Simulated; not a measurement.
# Simulated STM of Au(110)-(1x2) missing row

Aim: Tersoff-Hamann images and vacuum spectra of Au(110)-(1x2) missing row.

Main program and level: unnamed code; plane-wave DFT, PBE, built-in PAW, in the first sound run; inputs show where later runs differ.

### Step 1. The starting structure

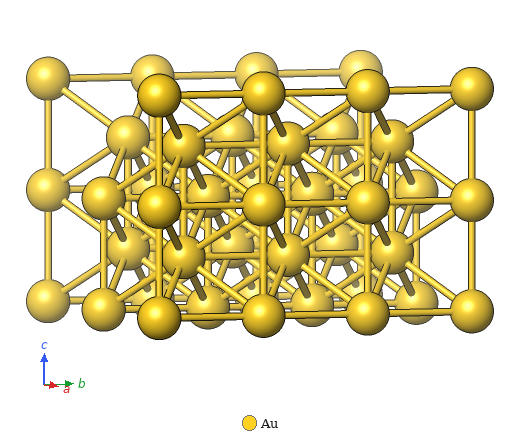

Start, viewed from the side, with the c axis up; gold yellow. 1×3×1 cells are drawn. Some periodic images of atoms are drawn too.

The cell holds 9 atoms: 9 Au. Cell: a = 8.160 Å, b = 2.885 Å, c = 22.770 Å, α = 90.0°, β = 90.0°, γ = 90.0°. Vacuum lies along c.

Coordinates:

```cif
data_structure
_symmetry_space_group_name_H-M 'P 1'
_symmetry_Int_Tables_number 1
_cell_length_a 8.1600
_cell_length_b 2.8850
_cell_length_c 22.7700
_cell_angle_alpha 90.000
_cell_angle_beta 90.000
_cell_angle_gamma 90.000
_cell_volume 536.04
loop_
_atom_site_label
_atom_site_type_symbol
_atom_site_fract_x
_atom_site_fract_y
_atom_site_fract_z
_atom_site_occupancy
Au1 Au 0.00000 0.00000 0.37330 1
Au2 Au 0.50000 0.00000 0.37330 1
Au3 Au 0.25000 0.50000 0.43665 1
Au4 Au 0.75000 0.50000 0.43665 1
Au5 Au 0.00000 0.00000 0.50000 1
Au6 Au 0.50000 0.00000 0.50000 1
Au7 Au 0.25000 0.50000 0.56335 1
Au8 Au 0.75000 0.50000 0.56335 1
Au9 Au 0.00000 0.00000 0.62670 1
```

### Step 2. Relaxation

The structure is relaxed first, because levels and dipoles at a surface follow the positions of the outer atoms.

input.yaml reads:

```yaml
crystal:
  lattice:
    - [8.16, 0.0, 0.0]
    - [0.0, 2.8849956672, 0.0]
    - [0.0, 0.0, 22.7699913345]
  atoms:
    - { symbol: Au, position: [0.0, 0.0, 0.3732983415] }
    - { symbol: Au, position: [0.5, 0.0, 0.3732983415] }
    - { symbol: Au, position: [0.25, 0.5, 0.4366491707] }
    - { symbol: Au, position: [0.75, 0.5, 0.4366491707] }
    - { symbol: Au, position: [0.0, 0.0, 0.5] }
    - { symbol: Au, position: [0.5, 0.0, 0.5] }
    - { symbol: Au, position: [0.25, 0.5, 0.5633508293] }
    - { symbol: Au, position: [0.75, 0.5, 0.5633508293] }
    - { symbol: Au, position: [0.0, 0.0, 0.6267016585] }
kpoints:
  mp_grid: { grid: [4, 10, 1] }
hamiltonian:
  xc: pbe
scf:
  occupations: { method: fermi_dirac, width: 0.1 }
  convergence: { dr2_threshold: 1.0e-08 }
efield:
  axis: 3
  dipole_correction: true
  ramp_position: 0.97
  ramp_width: 0.06
relax:
  f_tol: 0.015
  max_steps: 90
  constraints: [{ sites: [0, 1, 2, 3] }]
output:
  write_potential: true
  write_density: true
  volumetric_format: npy
```

Launch:

```
$ dft run input.yaml --threads 4 --pin off --max-ram 6144MiB --backend cpu --events-out ev --progress --plain --runs-dir out
```

Numbers of over 12 decimals in the logs are rounded to 6 here.

Output:

```text
Engine: dft, aarch64-unknown-linux-gnu
Pseudopotentials: kind: paw
Pseudopotential: Au, paw, valence charge 19, recommended cutoff 420 eV (normal), Au.paw
Functional definition: PBE
  parameter kappa = 0.804
  parameter beta = 0.066725
  exchange = pbe_x(kappa = kappa, mu = beta*pi^2/3)
  correlation = pbe_c(beta = beta)
Crystal: 9 atoms, lattice volume = 536.041 Å³
Basis set: ecut = 420 eV, 10507 PW (Γ), exchange–correlation on 120×40×320 points (8 copies of the dense FFT grid, shifted against one another)
Bands: 103, of which v1, the nominal top of the filled ones, is band 86 counted from 1 (85 counted from 0)
Symmetry: 4 space group operations
Space group: Pmm2 (ITA 25), of the structure as read, at distance tolerance 8.1e-5 Å
k-points: 18 of 40
Non-local potential: Au, projectors of the file, l = 0: 3, l = 1: 2, l = 2: 2, l = 3: 1
PAW form: soft (Blöchl's): semilocal exchange-correlation on the pseudo side does not see the compensation charge
PAW one-centre angular grid: Au, 590 points (default); XC on 64 Gauss nodes
Initial density: superposition of atomic densities (neutral atoms: chi_scale 0, normalization atom), corrected by the library's trained network
Initial wavefunctions: pseudopotential atomic-orbital guess
Functional: x = pbe(κ = 0.804, μ = 0.219515), c = pbe(β = 0.066725)
SCF iter   1: F=—  HF=-118341.240439 eV  |F-HF|=—  |Δ(HF+E_count)|=         —  Δρ=2.13e-3  dr2=1.62e-1  ethr=1.77e-3  p=-0.004 e·Å  D=-1.41e-3 V/Å  ΔV_dip=0.03 eV  dr2_dipole=8.35e-4  V_vac-E_F(+/−)=4.69/4.66 eV  ⟨swp⟩=8.3  Hψ=8092  notcnv=0  defer=59
efield: sawtooth ramp at fractional position 0.9700 (set: `efield.ramp_position`, or a place that a band, a saddle search or an elastic batch's reference lends), width 0.0600; the density the first Hamiltonian is built on has a dipole p = -0.004 e·Å; the dipole correction subtracts the counter field D = -1.41e-3 V/Å, which shifts the + side's vacuum level by +0.03 eV against the − side's; the planar-averaged density in the ramp window peaks in size at 1.2e-5 e/Å³
preconditioner: auto → LDOS  [metal: Δε(μ)=0.042 eV  Ē_g=8.362 eV  σ=0.100 eV  W_gap=0.10  n_scr=78 (ndim 8)  ℏωp=16.0 eV  f_vac=0.644  D(μ)=2.59/eV (n_scr^D=12)  β→1.0]
SCF iter   2: F=—  HF=-118341.263312 eV  |F-HF|=—  |Δ(HF+E_count)|=   2.29e-2  Δρ=2.37e-3  dr2=1.19e-1  ethr=9.49e-5  p=-0.015 e·Å  D=-5.13e-3 V/Å  ΔV_dip=0.12 eV  dr2_dipole=4.59e-5  V_vac-E_F(+/−)=5.17/5.05 eV  ⟨swp⟩=2.9  Hψ=4211  notcnv=0  defer=112
SCF iter   3: F=—  HF=-118341.242149 eV  |F-HF|=—  |Δ(HF+E_count)|=   2.12e-2  Δρ=4.42e-4  dr2=2.62e-3  ethr=6.95e-5  p=-0.011 e·Å  D=-3.56e-3 V/Å  ΔV_dip=0.08 eV  dr2_dipole=1.33e-6  V_vac-E_F(+/−)=5.05/4.97 eV  ⟨swp⟩=2.1  Hψ=2609  notcnv=0  defer=112
SCF iter   4: F=—  HF=-118341.242115 eV  |F-HF|=—  |Δ(HF+E_count)|=   3.38e-5  Δρ=1.38e-4  dr2=2.10e-4  ethr=1.53e-6  p=-0.010 e·Å  D=-3.50e-3 V/Å  ΔV_dip=0.08 eV  dr2_dipole=1.83e-6  V_vac-E_F(+/−)=5.05/4.97 eV  ⟨swp⟩=2.4  Hψ=2853  notcnv=0  defer=112
SCF iter   5: F=—  HF=-118341.242105 eV  |F-HF|=—  |Δ(HF+E_count)|=   1.01e-5  Δρ=5.21e-5  dr2=3.32e-5  ethr=1.23e-7  p=-0.010 e·Å  D=-3.39e-3 V/Å  ΔV_dip=0.08 eV  dr2_dipole=6.75e-7  V_vac-E_F(+/−)=5.05/4.97 eV  ⟨swp⟩=2.4  Hψ=2872  notcnv=0  defer=112
SCF iter   6: F=—  HF=-118341.242072 eV  |F-HF|=—  |Δ(HF+E_count)|=   3.31e-5  Δρ=1.62e-5  dr2=1.88e-6  ethr=1.94e-8  p=-0.010 e·Å  D=-3.46e-3 V/Å  ΔV_dip=0.08 eV  dr2_dipole=2.72e-8  V_vac-E_F(+/−)=5.05/4.97 eV  ⟨swp⟩=2.9  Hψ=3115  notcnv=0  defer=112
SCF iter   7: F=—  HF=-118341.241758 eV  |F-HF|=—  |Δ(HF+E_count)|=   3.14e-4  Δρ=5.49e-6  dr2=1.79e-7  ethr=1.10e-9  p=-0.010 e·Å  D=-3.46e-3 V/Å  ΔV_dip=0.08 eV  dr2_dipole=1.32e-8  V_vac-E_F(+/−)=5.05/4.98 eV  ⟨swp⟩=2.5  Hψ=3028  notcnv=0  defer=105
SCF iter   8: F=—  HF=-118341.241758 eV  |F-HF|=—  |Δ(HF+E_count)|=   2.36e-7  Δρ=1.94e-6  dr2=3.25e-8  ethr=1.05e-10  p=-0.010 e·Å  D=-3.46e-3 V/Å  ΔV_dip=0.08 eV  dr2_dipole=7.49e-10  V_vac-E_F(+/−)=5.05/4.98 eV  ⟨swp⟩=2.0  Hψ=2643  notcnv=0  defer=105
SCF iter   9: F=-118341.241758 eV  HF=-118341.241758 eV  |F-HF|=1.92e-8  |Δ(HF+E_count)|=   2.72e-8  Δρ=5.32e-7  dr2=1.47e-9  ethr=5.85e-12  p=-0.010 e·Å  D=-3.46e-3 V/Å  ΔV_dip=0.08 eV  dr2_dipole=2.33e-11  V_vac-E_F(+/−)=5.05/4.98 eV  ⟨swp⟩=10.0  Hψ=12813  notcnv=0
SCF 1 converged in 9 iterations: F = -118341.241758 eV  dr2 = 1.47e-9
  greatest PAW one-centre occupation: 1.000 electrons in one spin orbital (limit 2), on the Au atom at site 5 (counted from 0), in its partial waves of l = 0
relax step   1: F+E_penalty+E_count = -118341.24175805 eV  Δ(F+E_penalty+E_count) = +0.000e0 eV  max|allowed force component| = 8.588e-1 eV/Å  Δτ_max = 0.0000 Å  (9 SCF iters, accepted)
Initial density: handed on by an earlier stage of this run
Initial wavefunctions: those handed on with the density
iter 1 solved again at ethr=6.83e-5 eV; its pass at ethr=3.10e-3 eV (dr2=1.17e-1 eV) is discarded
SCF iter   1: F=—  HF=-118341.438461 eV  |F-HF|=—  |Δ(HF+E_count)|=         —  Δρ=4.46e-3  dr2=1.13e-1  ethr=6.83e-5  p=-0.010 e·Å  D=-3.47e-3 V/Å  ΔV_dip=0.08 eV  dr2_dipole=7.29e-3  V_vac-E_F(+/−)=5.09/5.01 eV  ⟨swp⟩=1.9  Hψ=7459  notcnv=0  defer=111
efield: sawtooth ramp at fractional position 0.9700 (set: `efield.ramp_position`, or a place that a band, a saddle search or an elastic batch's reference lends), width 0.0600; the density the first Hamiltonian is built on has a dipole p = -0.010 e·Å; the dipole correction subtracts the counter field D = -3.47e-3 V/Å, which shifts the + side's vacuum level by +0.08 eV against the − side's; the planar-averaged density in the ramp window peaks in size at 1.2e-5 e/Å³
preconditioner: auto → LDOS  [metal: Δε(μ)=0.073 eV  Ē_g=8.385 eV  σ=0.100 eV  W_gap=0.18  n_scr=78 (ndim 8)  ℏωp=16.0 eV  f_vac=0.640  D(μ)=2.52/eV (n_scr^D=12)  β→1.0]
SCF iter   2: F=—  HF=-118341.450186 eV  |F-HF|=—  |Δ(HF+E_count)|=   1.17e-2  Δρ=3.22e-3  dr2=1.69e-1  ethr=6.58e-5  p=0.003 e·Å  D=9.10e-4 V/Å  ΔV_dip=-0.02 eV  dr2_dipole=1.66e-2  V_vac-E_F(+/−)=4.99/5.01 eV  ⟨swp⟩=2.0  Hψ=3318  notcnv=0  defer=111
SCF iter   3: F=—  HF=-118341.414329 eV  |F-HF|=—  |Δ(HF+E_count)|=   3.59e-2  Δρ=6.51e-4  dr2=3.40e-3  ethr=6.58e-5  p=-0.008 e·Å  D=-2.86e-3 V/Å  ΔV_dip=0.07 eV  dr2_dipole=8.45e-5  V_vac-E_F(+/−)=5.08/5.01 eV  ⟨swp⟩=2.1  Hψ=3222  notcnv=0  defer=111
SCF iter   4: F=—  HF=-118341.413890 eV  |F-HF|=—  |Δ(HF+E_count)|=   4.39e-4  Δρ=2.52e-4  dr2=7.83e-4  ethr=1.99e-6  p=-0.008 e·Å  D=-2.65e-3 V/Å  ΔV_dip=0.06 eV  dr2_dipole=4.86e-6  V_vac-E_F(+/−)=5.07/5.01 eV  ⟨swp⟩=2.6  Hψ=3037  notcnv=0  defer=111
[...]
SCF iter   6: F=—  HF=-118341.427927 eV  |F-HF|=—  |Δ(HF+E_count)|=   3.95e-5  Δρ=1.28e-5  dr2=2.00e-6  ethr=1.77e-8  p=-0.008 e·Å  D=-2.74e-3 V/Å  ΔV_dip=0.06 eV  dr2_dipole=5.87e-10  V_vac-E_F(+/−)=5.07/5.01 eV  ⟨swp⟩=2.0  Hψ=2625  notcnv=0  defer=112
SCF iter   7: F=—  HF=-118341.427621 eV  |F-HF|=—  |Δ(HF+E_count)|=   3.07e-4  Δρ=3.96e-6  dr2=1.25e-7  ethr=1.17e-9  p=-0.008 e·Å  D=-2.74e-3 V/Å  ΔV_dip=0.06 eV  dr2_dipole=4.27e-9  V_vac-E_F(+/−)=5.07/5.01 eV  ⟨swp⟩=2.0  Hψ=2718  notcnv=0  defer=112
SCF iter   8: F=—  HF=-118341.427621 eV  |F-HF|=—  |Δ(HF+E_count)|=   1.22e-7  Δρ=1.31e-6  dr2=1.35e-8  ethr=7.31e-11  p=-0.008 e·Å  D=-2.74e-3 V/Å  ΔV_dip=0.06 eV  dr2_dipole=2.36e-11  V_vac-E_F(+/−)=5.07/5.01 eV  ⟨swp⟩=2.0  Hψ=3200  notcnv=0  defer=112
SCF iter   9: F=-118341.427621 eV  HF=-118341.427621 eV  |F-HF|=3.52e-9  |Δ(HF+E_count)|=   8.47e-9  Δρ=3.71e-7  dr2=6.54e-10  ethr=5.85e-12  p=-0.008 e·Å  D=-2.74e-3 V/Å  ΔV_dip=0.06 eV  dr2_dipole=4.05e-11  V_vac-E_F(+/−)=5.07/5.01 eV  ⟨swp⟩=9.9  Hψ=12364  notcnv=0
SCF 3 converged in 9 iterations: F = -118341.427621 eV  dr2 = 6.54e-10
relax step   3: F+E_penalty+E_count = -118341.42762068 eV  Δ(F+E_penalty+E_count) = -1.422e-2 eV  max|allowed force component| = 2.015e-2 eV/Å  Δτ_max = 0.0679 Å  (9 SCF iters, accepted)
SCF iter   1: F=—  HF=-118341.428564 eV  |F-HF|=—  |Δ(HF+E_count)|=         —  Δρ=3.23e-4  dr2=6.22e-4  ethr=3.67e-6  p=-0.008 e·Å  D=-2.74e-3 V/Å  ΔV_dip=0.06 eV  dr2_dipole=8.98e-7  V_vac-E_F(+/−)=5.08/5.01 eV  ⟨swp⟩=3.0  Hψ=4136  notcnv=0  defer=114
efield: sawtooth ramp at fractional position 0.9700 (set: `efield.ramp_position`, or a place that a band, a saddle search or an elastic batch's reference lends), width 0.0600; the density the first Hamiltonian is built on has a dipole p = -0.008 e·Å; the dipole correction subtracts the counter field D = -2.74e-3 V/Å, which shifts the + side's vacuum level by +0.06 eV against the − side's; the planar-averaged density in the ramp window peaks in size at 5.5e-6 e/Å³
preconditioner: auto → LDOS  [metal: Δε(μ)=0.127 eV  Ē_g=8.344 eV  σ=0.100 eV  W_gap=0.30  n_scr=78 (ndim 8)  ℏωp=16.0 eV  f_vac=0.637  D(μ)=2.52/eV (n_scr^D=12)  β→1.0]
SCF iter   2: F=—  HF=-118341.428663 eV  |F-HF|=—  |Δ(HF+E_count)|=   9.89e-5  Δρ=2.88e-4  dr2=1.09e-3  ethr=3.64e-7  p=-0.008 e·Å  D=-2.67e-3 V/Å  ΔV_dip=0.06 eV  dr2_dipole=3.74e-5  V_vac-E_F(+/−)=5.07/5.01 eV  ⟨swp⟩=2.8  Hψ=3706  notcnv=0  defer=114
SCF iter   3: F=—  HF=-118341.428418 eV  |F-HF|=—  |Δ(HF+E_count)|=   2.46e-4  Δρ=5.21e-5  dr2=3.15e-5  ethr=3.64e-7  p=-0.009 e·Å  D=-2.95e-3 V/Å  ΔV_dip=0.07 eV  dr2_dipole=4.89e-10  V_vac-E_F(+/−)=5.08/5.01 eV  ⟨swp⟩=2.0  Hψ=2950  notcnv=0  defer=114
SCF iter   4: F=—  HF=-118341.428363 eV  |F-HF|=—  |Δ(HF+E_count)|=   5.49e-5  Δρ=2.70e-5  dr2=9.80e-6  ethr=1.84e-8  p=-0.008 e·Å  D=-2.84e-3 V/Å  ΔV_dip=0.06 eV  dr2_dipole=7.05e-8  V_vac-E_F(+/−)=5.08/5.01 eV  ⟨swp⟩=2.7  Hψ=3328  notcnv=0  defer=114
SCF iter   5: F=—  HF=-118341.428049 eV  |F-HF|=—  |Δ(HF+E_count)|=   3.14e-4  Δρ=8.26e-6  dr2=4.97e-7  ethr=5.73e-9  p=-0.009 e·Å  D=-2.88e-3 V/Å  ΔV_dip=0.07 eV  dr2_dipole=3.20e-10  V_vac-E_F(+/−)=5.08/5.01 eV  ⟨swp⟩=2.0  Hψ=2627  notcnv=0  defer=114
SCF iter   6: F=—  HF=-118341.428049 eV  |F-HF|=—  |Δ(HF+E_count)|=   6.25e-8  Δρ=1.72e-6  dr2=2.89e-8  ethr=2.91e-10  p=-0.009 e·Å  D=-2.88e-3 V/Å  ΔV_dip=0.07 eV  dr2_dipole=1.30e-10  V_vac-E_F(+/−)=5.08/5.01 eV  ⟨swp⟩=2.0  Hψ=2836  notcnv=0  defer=114
SCF iter   7: F=-118341.428049 eV  HF=-118341.428049 eV  |F-HF|=5.49e-9  |Δ(HF+E_count)|=   2.47e-8  Δρ=4.97e-7  dr2=2.02e-9  ethr=5.85e-12  p=-0.009 e·Å  D=-2.88e-3 V/Å  ΔV_dip=0.07 eV  dr2_dipole=1.14e-11  V_vac-E_F(+/−)=5.08/5.01 eV  ⟨swp⟩=10.0  Hψ=12818  notcnv=0
SCF 4 converged in 7 iterations: F = -118341.428049 eV  dr2 = 2.02e-9
relax step   4: F+E_penalty+E_count = -118341.42804898 eV  Δ(F+E_penalty+E_count) = -4.283e-4 eV  max|allowed force component| = 8.794e-3 eV/Å  Δτ_max = 0.0139 Å  (7 SCF iters, accepted)
NSCF: frozen V_eff on 18 k-points
the search or the solves at the SCF's close seem to have found levels that the self-consistency loop had missed (the run counts 1). By its estimate they hold under 1e-12 electrons; where the run keeps them, the occupations were computed again with them
WARN: The output density's exchange-correlation potential varies sharply where the density is thin. Do not read a vacuum level from v_tot or v_xc, or from such a field of the output density. On a cell that repeats whose density bears no net charge and no dipole along the vacuum's axis use v_es (v_loc + v_h of the components); under efield.dipole_correction with no amplitude use v_es + v_field, which holds any externa [...]
SCF converged after 7 iterations
Free energy (F): -118341.428049 eV
Harris-Foulkes:  -118341.428049 eV  (|F-HF|=5.49e-9)
Internal energy: -118341.342402 eV  (E = F + TS)
E sigma→0 (E₀):  -118341.385225 eV
Entropy (-TS):   -0.085647 eV (-9.516 meV/atom)
Fermi energy:    2.237055 eV
Dipole field:    D = -0.002885 V/Å  (p = -0.008548 e·Å, saw-weighted, corrected)
Work function:   Φ+ = 5.0779 eV   Φ− = 5.0122 eV
Levels:          The Fermi level and band energies are counted from a zero that moves with the ramp; work functions are not
--- Per-component energies (eV) ---
  E_band       = -4917.256428
  E_kinetic    = 5436.144673
  E_local      = -226075.947379  (includes V_loc(G=0)·N_el)
  E_nonlocal   = 670.473744
  E_hartree    = 110388.233752
  E_xc         = -2043.958627
  E_vxc        = -2465.404900  (∫ρ·V_xc dr)
  E_paw        = -87362.802350  (= ΣΔE_a)
  E_vpaw       = -3258.892924  (= ΣTr[D̂ρ^β])
  E_aug_tail   = 0.013043  (compensation charges beyond the density's cutoff)
  E_efield     = 0.000012  (sawtooth field / dipole correction)
  E_vefield    = -0.115589  (∫n·V_field dr)
  E_ewald      = 80646.500730
  E_smearing   = -0.085647  (= −TS)
  E_closure    = -0.000000  (closes the sum)
  Σ components = -118341.428049   (vs F -118341.428049, Δ=0.00e0)
--- Forces (eV/Å), atoms counted from 1 ---
  atom   1  Au    -0.00000000    -0.00000000     0.11164855
  atom   2  Au    -0.00000000     0.00000000     0.31205404
  atom   3  Au     0.21130036    -0.00000000    -0.21016052
  atom   4  Au    -0.21130036     0.00000000    -0.21016052
  atom   5  Au    -0.00000000    -0.00000000     0.00158441
  atom   6  Au    -0.00000000     0.00000000    -0.00402590
  atom   7  Au     0.00033551    -0.00000000     0.00391772
  atom   8  Au    -0.00033551     0.00000000     0.00391772
  atom   9  Au     0.00000000    -0.00000000    -0.00879382
  max |Σ_I F_I| component: 1.83e-5 eV/Å
--- Band table (eV; the first three rows and the last of 18) ---
  k-point 0: bands = [... 82 lower, 0.4742, 0.5192, 0.5731, 0.7825, 1.2176, 1.3924, 2.8476, 2.9134, ... 13 higher]
  k-point 1: bands = [... 82 lower, 0.4171, 0.4791, 0.5706, 0.9029, 1.6933, 1.7564, 3.1280, 3.5177, ... 13 higher]
  k-point 2: bands = [... 82 lower, 0.6009, 0.7235, 0.9275, 1.3453, 2.3784, 2.3990, 3.6770, 4.8447, ... 13 higher]
  k-point 17: bands = [... 82 lower, 2.7586, 2.7891, 2.7934, 3.9414, 3.9945, 4.3170, 4.4646, 5.6123, ... 13 higher]
--- Relaxed structure (4 steps of the walk, 4 accepted, 0 SCFs on fresh bases) ---
  F+E_penalty+E_count = -118341.42804898 eV   max|allowed force component| = 8.794e-3 eV/Å
  atoms:
    - { symbol: Au, position: [0.0, 0.0, 0.373298] }
    - { symbol: Au, position: [0.5, 0.0, 0.373298] }
    - { symbol: Au, position: [0.25, 0.500000, 0.4366491707] }
    - { symbol: Au, position: [0.75, 0.500000, 0.4366491707] }
    - { symbol: Au, position: [0, 0, 0.501980] }
    - { symbol: Au, position: [0.5, 0, 0.510876] }
    - { symbol: Au, position: [0.255797, 0.500000, 0.573036] }
    - { symbol: Au, position: [0.744203, 0.500000, 0.573036] }
    - { symbol: Au, position: [0, 0, 0.628563] }
```

Elapsed: 2.8 min, on 4 threads of Arm Neoverse N1, shared host; peak memory 1.6 GiB.

Step by step:

| step | energy less that of the first step (eV) | largest force component (eV/Å) |
| --- | --- | --- |
| 1 | 0.0000 | 0.8588 |
| 2 | -0.1716 | 0.1792 |
| 3 | -0.1859 | 0.0202 |
| 4 | -0.1863 | 0.0088 |

Forces are held to the 4 operations that the run works with; a distortion that breaks them can't arise in this run.

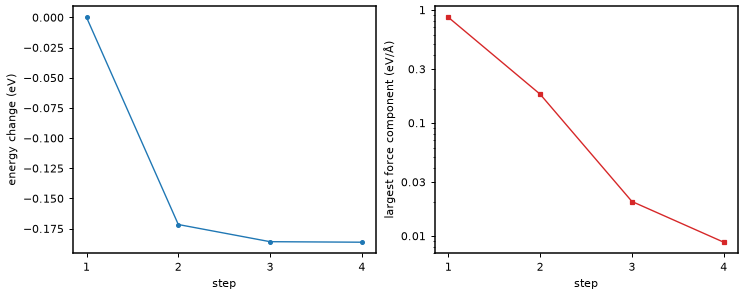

Energy and largest force along the relaxation.

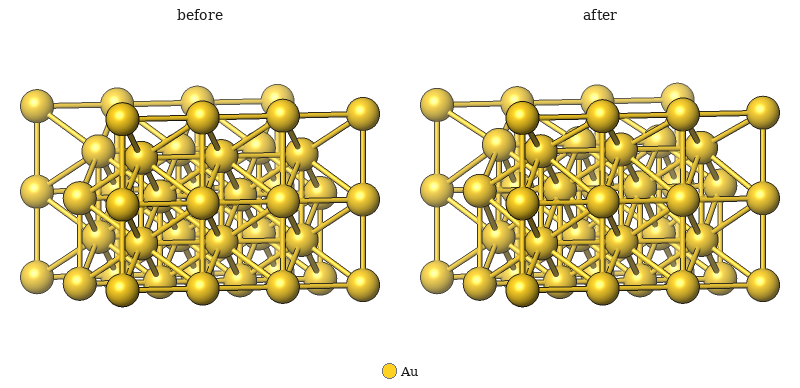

Before and after, at one scale.

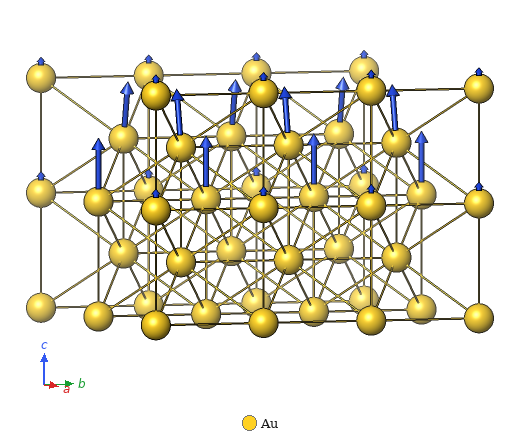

Displacements in the relaxation, exaggerated; the longest in the cell stands for 0.25 Å. 1×3×1 cells are drawn. Some periodic images of atoms are drawn too.

The atoms that moved most (Å):

| atom | dx | dy | dz | length |
| --- | --- | --- | --- | --- |
| Au6 | 0.000 | 0.000 | 0.248 | 0.248 |
| Au8 | -0.047 | 0.000 | 0.221 | 0.226 |
| Au7 | 0.047 | 0.000 | 0.221 | 0.226 |
| Au5 | 0.000 | 0.000 | 0.045 | 0.045 |
| Au9 | 0.000 | 0.000 | 0.042 | 0.042 |

This step gave:

```yaml
energy_at_zero_smearing: -118341.3852 eV
work_function_upper_face: 5.078 eV
work_function_lower_face: 5.012 eV
dipole_along_the_normal: -0.008548 e·Å
step_between_the_vacuum_levels: 0.06570 eV
```

The relaxation took 4 steps and lowered the energy by 0.19 eV; the largest force on the free atoms ends at 0.0088 eV/Å.

The work function of the upper face is 5.08 eV.

[end of part 1 of 3]

[Logs are printed without paths, hosts, clocks, repeated set-up lines and the standing remarks that a program may print on its own settings, such as how far it seeks lower states.]

[Hosts, paths, dates, database ids (printed as entryN), source tags and the programs' standing remarks are cut or masked in the printed files.]
